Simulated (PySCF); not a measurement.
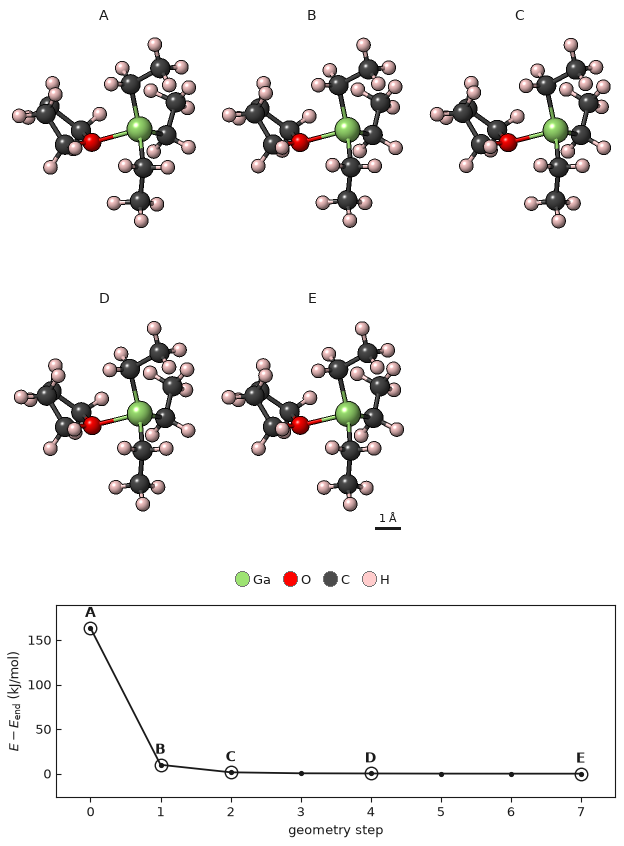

Frames of a relaxation of C10H23GaO, marked on the history of the run. The picture is a ball-and-stick view, seen from a free direction.

The start comes from GFN2-xTB. Its atoms were then displaced at random by about 0.03 Å.

Level of theory: PBE0-D3(BJ)/def2-SVP geometry optimisation, gas phase (PySCF). 

Question: What happens along the run?

Answer: The largest move after the best rigid fit is that of a C atom, 0.17 Å. By element the largest moves are C 0.17 Å, H 0.16 Å, Ga 0.11 Å, O 0.02 Å. Some distances before and after: C–C 1.676 → 1.537 Å, C–Ga 2.113 → 2.000 Å, C–H 0.998 → 1.098 Å, C–C 1.615 → 1.526 Å. Among the angles between lasting bonds that change: C–C–H 102.8° → 112.3°, C–C–H 105.0° → 114.0°, C–C–H 119.9° → 111.7°. Over 7 geometry steps the energy falls by 163.4 kJ/mol. Cost: 3.6 min on 2 threads of AMD EPYC 9R45 96-Core Processor, with other jobs on the host. From step 0 to 1: an H atom moves most (0.18 Å), energy −153.4 kJ/mol. From step 1 to 2: an H atom moves most (0.04 Å), energy −8.41 kJ/mol. From step 2 to 4: an H atom moves most (0.05 Å), energy −1.32 kJ/mol. From step 4 to 7: H atoms move most (0.08 Å), energy −0.23 kJ/mol.
